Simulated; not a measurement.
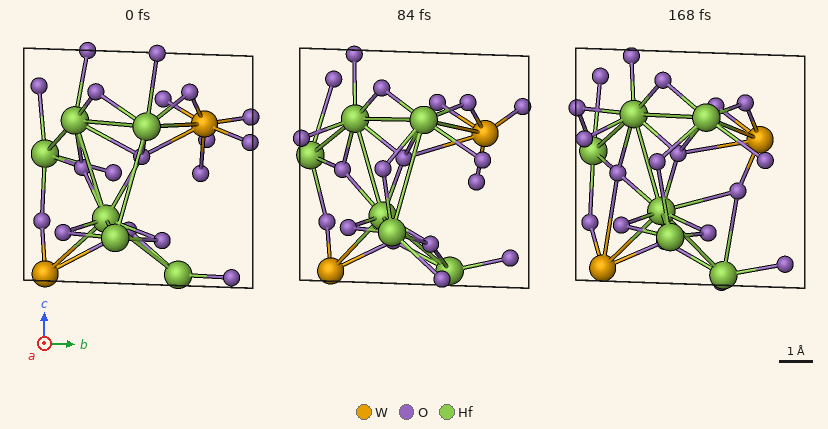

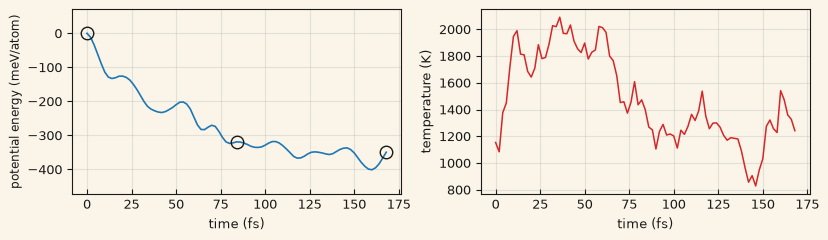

Molecular dynamics of an amorphous cell of composition Hf₃WO₉ (26 atoms in the cell), 168 fs long. It starts from the last geometry of an earlier run, with fresh velocities. Frames and the history of the run. Style: ball-and-stick. Shown: the simulation cell, along the a axis. Atoms that leave the cell re-enter on the other side. Bonds to atoms that aren't drawn are left out.

Method: DFT PBE, scalar-relativistic, plane waves, PAW. Set-up: plane-wave cutoff 420 eV; k-point mesh 1 × 1 × 1; Fermi-Dirac smearing 0.103 eV; volume 1.05 times that of the reference cell; set temperature 1200 K; time step 2 fs.

Question: What do the frames and curves show?

Answer: The mean temperature in the second half is 1225 K (standard deviation 157 K). The potential energy still changes at the end, so equilibrium isn't shown. The potential energy in the second half lies on average 349 meV per atom below the first frame. The mean pressure there is 3.8 GPa. Root-mean-square distances from the starting positions over the second half, with the common drift of all atoms taken out: O 0.52 Å, W 0.39 Å, Hf 0.29 Å. The run lasts only 168 fs, too short to tell vibration from diffusion.

Limits of the set-up: the periodic images lie only 7.0 Å apart, so the values are limited by the cell's size.

Cost: 3.5 min on 2 threads of Intel(R) Xeon(R) Platinum 8259CL CPU @ 2.50GHz (Skylake/Cascade Lake), on a shared host, peak memory 0.58 GiB.
